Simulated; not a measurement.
# Mo2As: a trial structure relaxed

Aim: relax Mo2As from this start, Cu2Sb type (P4/nmm, No. 129), and see where it ends.

Method: DFT PBE, scalar-relativistic, plane waves, PAW.

### Step 1. Starting point

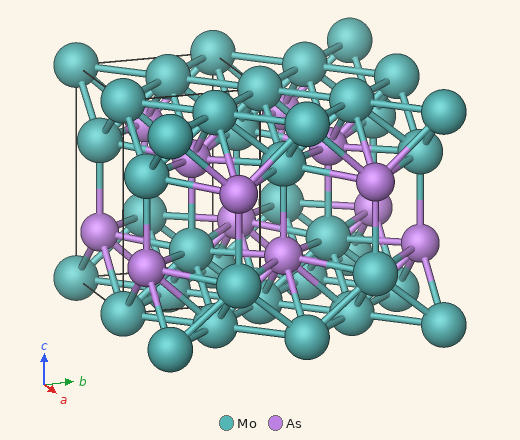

Start, viewed slightly off an axis; molybdenum teal, arsenic purple. 2×2×1 cells are drawn. Atoms on the faces are drawn again on the opposite ones.

Coordinates:

```cif
data_structure
_symmetry_space_group_name_H-M 'P 1'
_symmetry_Int_Tables_number 1
_cell_length_a 3.9351
_cell_length_b 3.9351
_cell_length_c 6.0042
_cell_angle_alpha 90.000
_cell_angle_beta 90.000
_cell_angle_gamma 90.000
_cell_volume 92.98
loop_
_atom_site_label
_atom_site_type_symbol
_atom_site_fract_x
_atom_site_fract_y
_atom_site_fract_z
_atom_site_occupancy
Mo1 Mo 0.00000 0.00000 0.00000 1
Mo2 Mo 0.50000 0.50000 0.00000 1
Mo3 Mo 0.00000 0.50000 0.27000 1
Mo4 Mo 0.50000 0.00000 0.73000 1
As1 As 0.00000 0.50000 0.70000 1
As2 As 0.50000 0.00000 0.30000 1
```

### Step 2. Quick check of gap, pressure and forces

The input, input.yaml:

```yaml
crystal:
  lattice:
    - [3.9351146829, 0.0, 0.0]
    - [0.0, 3.9351146829, 0.0]
    - [0.0, 0.0, 6.0042042919]
  atoms:
    - { symbol: Mo, position: [0.0, 0.0, 0.0] }
    - { symbol: Mo, position: [0.5, 0.5, 0.0] }
    - { symbol: Mo, position: [0.0, 0.5, 0.27] }
    - { symbol: Mo, position: [0.5, 0.0, 0.73] }
    - { symbol: As, position: [0.0, 0.5, 0.7] }
    - { symbol: As, position: [0.5, 0.0, 0.3] }
basis:
  ecutwfc: 420
kpoints:
  mp_grid: { grid: [4, 4, 4] }
hamiltonian:
  xc: pbe
scf:
  occupations: { method: gaussian, width: 0.1 }
  lower_state_search: "off"
output:
  forces: true
  stress: true
  eigenvalues: true
```

Command:

```console
$ dft run input.yaml --threads 1 --pin off --max-ram 2560MiB --backend cpu --events-out ev --progress --plain --runs-dir out
```

The log of the run, cut to the lines that bear on the results:

```text
Warning: RAYON_NUM_THREADS=1 ignored (pool sized by the plan → 1); use --threads N
[...]
Pseudopotentials: kind: paw
Pseudopotential: Mo, paw, valence charge 14, recommended cutoff 420 eV (normal), Mo.paw
Pseudopotential: As, paw, valence charge 15, recommended cutoff 420 eV (normal), As.paw
Functional definition: PBE
[...]
Crystal: 6 atoms, lattice volume = 92.976 Å³
Basis set: ecut = 420 eV, 1813 PW (Γ), exchange–correlation on 54×54×90 points (8 copies of the dense FFT grid, shifted against one another)
Bands: 52, of which v1, the nominal top of the filled ones, is band 43 counted from 1 (42 counted from 0)
Symmetry: 16 space group operations
Space group: P4/nmm (ITA 129), of the structure as read, at distance tolerance 4.5e-5 Å
[...]
SCF converged after 8 iterations
Free energy (F): -29534.801382 eV
[...]
E sigma→0 (E₀):  -29534.789068 eV
Entropy (-TS):   -0.024628 eV (-4.105 meV/atom)
Fermi energy:    19.672789 eV
[...]
--- Forces (eV/Å), atoms counted from 1 ---
  atom   1  Mo     0.00000000     0.00000000     0.00000000
  atom   2  Mo     0.00000000     0.00000000     0.00000000
  atom   3  Mo     0.00000000     0.00000000     2.76547317
  atom   4  Mo     0.00000000     0.00000000    -2.76547317
  atom   5  As     0.00000000     0.00000000    -0.59829630
  atom   6  As     0.00000000     0.00000000     0.59829630
[...]
--- Stress (GPa, compression-positive) ---
       22.014402       0.000000       0.000000
        0.000000      22.014402       0.000000
        0.000000       0.000000      28.596865
  P = ⅓ Tr σ = 24.2086 GPa (242.086 kbar)
--- Band table (eV; the first three rows and the last of 18) ---
[...]
```

It took 6.5 s on 1 thread of Arm Neoverse V1, shared host; peak memory 0.38 GiB.

The probe gives pressure 24.2 GPa, largest force 2.77 eV/Å, gap on this mesh none (metal). With stress or forces this large, a rough relaxation on a coarse mesh goes ahead of the careful one.

(Continued in part 2 of 3.)
